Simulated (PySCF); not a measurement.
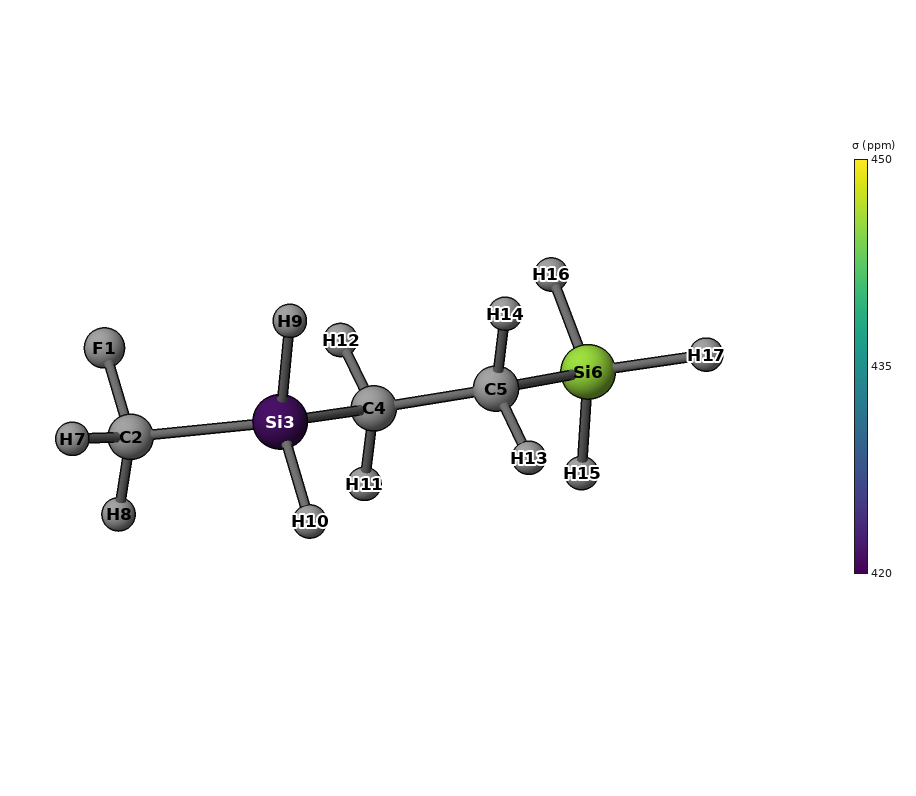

Atoms are coloured by their isotropic NMR shieldings (Si only, the others grey). Computed geometry: PBE0-D3(BJ)/def2-SVP optimisation. No frequency run is at hand to confirm it as a minimum. Method: GIAO HF/pcSseg-1 NMR shielding, non-relativistic, gas phase (PySCF 2.14.0).

Give the isotropic NMR shieldings of the Si atoms atom by atom.

```json
{"atom": "Si3", "σ (ppm)": "421.3"}
{"atom": "Si6", "σ (ppm)": "445.4"}
```

Timing: the HF/pcSseg-1 NMR shielding run behind this (17 atoms in its input) took 9.5 s on one thread (processor not recorded).
